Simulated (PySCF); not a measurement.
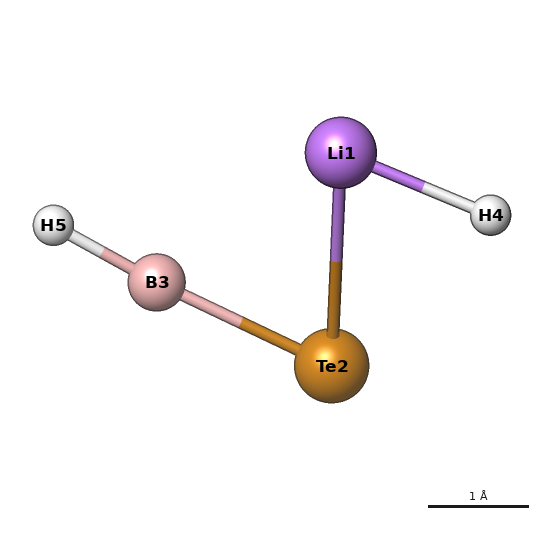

The computed structure is the end point of a PBE-D4/def2-SVP optimisation. No frequency run is at hand to confirm it as a minimum.

Which atoms are bonded, and how long are the bonds?

```
   bond  length (Å)
Li1–Te2       2.627
 Li1–H4       1.642
 Te2–B3       1.968
  B3–H5       1.205
```

Run time: the run behind this (5 atoms in its input) needed 2.1 min on 2 threads of Intel Xeon Platinum 8581C. The host was shared, so the time is rough.
